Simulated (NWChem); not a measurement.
**Run report: BH3, single-point calculation**

System: BH3.
Method: HF/3-21G, RHF (NWChem 7.3.0).

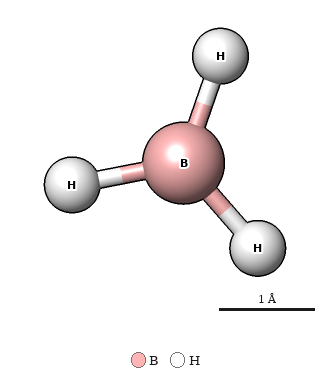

The structure as given in the input (ball-and-stick view, seen on its broad side). Bond lengths as drawn: B–H 1.19 Å.

**Input file**
```
start test
memory total 2200 mb
charge 0
geometry noautosym nocenter noautoz
  B        2.026400       2.122520      -1.145140
  H        1.574880       2.430250      -0.084080
  H        3.052510       2.603670      -1.519320
  H        1.451870       1.333450      -1.831880
end
basis spherical bse
  B library 3-21G
  H library 3-21G
end
scf
  singlet
  rhf
  thresh 1e-08
  maxiter 80
  noprint "final vectors analysis"
end
task scf energy
```

Machine: 1 thread of AMD EPYC (Zen 3), 16 GiB of memory available, shared host.

Run as:
```bash
nwchem test.nw > test.out
```

**Output**
```
Northwest Computational Chemistry Package (NWChem) 7.3.0
             --------------------------------------------------------

           Job information
           ---------------

    nwchem branch   = 7.3.0
    use scalapack   = T
    input           = test.nw
    prefix          = test.
    data base       = ./test.db
    status          = startup
    nproc           =        1

           Memory information
           ------------------

    heap     =     72089598 doubles =      550.0 Mbytes
    stack    =     72089595 doubles =      550.0 Mbytes
    global   =    144179200 doubles =     1100.0 Mbytes (distinct from heap & stack)
    total    =    288358393 doubles =     2200.0 Mbytes
    verify   = yes
    hardfail = no

           Directory information
           ---------------------

  0 permanent = .
  0 scratch   = .

                                NWChem Input Module
                                -------------------

 Scaling coordinates for geometry "geometry" by  1.889725989
 (inverse scale =  0.529177249)

                             Geometry "geometry" -> ""
                             -------------------------

 Output coordinates in angstroms (scale by  1.889725989 to convert to a.u.)

  No.       Tag          Charge          X              Y              Z
 ---- ---------------- ---------- -------------- -------------- --------------
    1 B                    5.0000     2.02640000     2.12252000    -1.14514000
    2 H                    1.0000     1.57488000     2.43025000    -0.08408000
    3 H                    1.0000     3.05251000     2.60367000    -1.51932000
    4 H                    1.0000     1.45187000     1.33345000    -1.83188000

      Atomic Mass
      -----------

      B                 11.009310
      H                  1.007825

 Effective nuclear repulsion energy (a.u.)       7.4188447204

            Nuclear Dipole moment (a.u.)
            ----------------------------
        X                 Y               Z
 ---------------- ---------------- ----------------
    30.6348393296    32.0874905943   -17.3117419869

            XYZ format geometry
            -------------------
     4
 geometry
 B                     2.02640000     2.12252000    -1.14514000
 H                     1.57488000     2.43025000    -0.08408000
 H                     3.05251000     2.60367000    -1.51932000
 H                     1.45187000     1.33345000    -1.83188000

 ==============================================================================
                                internuclear distances
 ------------------------------------------------------------------------------
       center one      |      center two      | atomic units |  angstroms
 ------------------------------------------------------------------------------
    2 H                |   1 B                |     2.25537  |     1.19349
    3 H                |   1 B                |     2.25537  |     1.19349
    4 H                |   1 B                |     2.25530  |     1.19345
 ------------------------------------------------------------------------------
                         number of included internuclear distances:          3
 ==============================================================================

 ==============================================================================
                                 internuclear angles
 ------------------------------------------------------------------------------
        center 1       |       center 2       |       center 3       |  degrees
 ------------------------------------------------------------------------------
    2 H                |   1 B                |   3 H                |   120.00
    2 H                |   1 B                |   4 H                |   120.00
    3 H                |   1 B                |   4 H                |   120.00
 ------------------------------------------------------------------------------
                            number of included internuclear angles:          3
 ==============================================================================

                      Basis "ao basis" -> "" (spherical)
                      -----
  [basis functions not shown]

 Summary of "ao basis" -> "" (spherical)
 ------------------------------------------------------------------------------
       Tag                 Description            Shells   Functions and Types
 ---------------- ------------------------------  ------  ---------------------
 B                           3-21G                   5        9   3s2p
 H                           3-21G                   2        2   2s

                                 NWChem SCF Module
                                 -----------------

  ao basis        = "ao basis"
  functions       =    15
  atoms           =     4
  closed shells   =     4
  open shells     =     0
  charge          =   0.00
  wavefunction    = RHF
  input vectors   = atomic
  output vectors  = ./test.movecs
  use symmetry    = F
  symmetry adapt  = F

 Summary of "ao basis" -> "ao basis" (spherical)
 ------------------------------------------------------------------------------
       Tag                 Description            Shells   Functions and Types
 ---------------- ------------------------------  ------  ---------------------
 B                           3-21G                   5        9   3s2p
 H                           3-21G                   2        2   2s

 Forming initial guess at       0.0s

      Superposition of Atomic Density Guess
      -------------------------------------

 Sum of atomic energies:         -25.88479963

      Non-variational initial energy
      ------------------------------

 Total energy =     -26.078816
 1-e energy   =     -48.031989
 2-e energy   =      14.534328
 HOMO         =      -0.407185
 LUMO         =      -0.036485

 Starting SCF solution at       0.0s

 ----------------------------------------------
         Quadratically convergent ROHF

 Convergence threshold     :          1.000E-08
 Maximum no. of iterations :           80
 Final Fock-matrix accuracy:          1.000E-10
 ----------------------------------------------

              iter       energy          gnorm     gmax       time
             ----- ------------------- --------- --------- --------
                 1      -26.2262484345  2.97D-01  1.46D-01      0.0
                 2      -26.2365887166  7.28D-02  5.03D-02      0.0
                 3      -26.2372525621  1.07D-03  6.25D-04      0.1
                 4      -26.2372527157  1.03D-06  8.99D-07      0.1
                 5      -26.2372527157  7.68D-10  3.17D-10      0.1

       Final RHF  results
       ------------------

         Total SCF energy =    -26.237252715670
      One-electron energy =    -48.753698539210
      Two-electron energy =     15.097601103161
 Nuclear repulsion energy =      7.418844720378

        Time for solution =      0.0s

             Final eigenvalues
             -----------------

              1
    1   -7.5765
    2   -0.7055
    3   -0.4986
    4   -0.4986
    5    0.0768
    6    0.3223
    7    0.3223
    8    0.3456
    9    0.5987
   10    0.5987
   11    0.6844
   12    0.7800
   13    1.3619
   14    1.4248

 center of mass
 --------------
 x =   3.82934889 y =   4.01095542 z =  -2.16398182

 moments of inertia (a.u.)
 ------------------
           9.668034185646          -2.908397738504           1.686088119367
          -2.908397738504          11.964281209078          -2.477446255957
           1.686088119367          -2.477446255957           9.125972998753

  Mulliken analysis of the total density
  --------------------------------------

    Atom       Charge   Shell Charges
 -----------   ------   -------------------------------------------------------
    1 B    5     4.87   1.99  0.43  1.16  0.69  0.60
    2 H    1     1.04   0.46  0.59
    3 H    1     1.04   0.46  0.59
    4 H    1     1.04   0.46  0.58

       Multipole analysis of the density wrt the origin
       ------------------------------------------------

     L   x y z        total         open         nuclear
     -   - - -        -----         ----         -------
     0   0 0 0     -0.000000      0.000000      8.000000

     1   1 0 0     -0.000037      0.000000     30.634839
     1   0 1 0      0.000061      0.000000     32.087491
     1   0 0 1     -0.000053      0.000000    -17.311742

     2   2 0 0     -6.756359      0.000000    122.978440
     2   1 1 0     -0.698150      0.000000    125.760206
     2   1 0 1      0.404606      0.000000    -67.965801
     2   0 2 0     -6.204438      0.000000    132.089231
     2   0 1 1     -0.595239      0.000000    -66.978084
     2   0 0 2     -6.886171      0.000000     43.666671

 Task  times  cpu:        0.1s     wall:        0.1s
 Total times  cpu:        0.1s     wall:        0.1s
```

**Results in brief**

- outcome: converged
- total energy: −26.237253 hartree
- basis functions: 15
- dipole moment: 0.00 D
- wall time: 0.62 s
- peak memory: 0.098 GiB
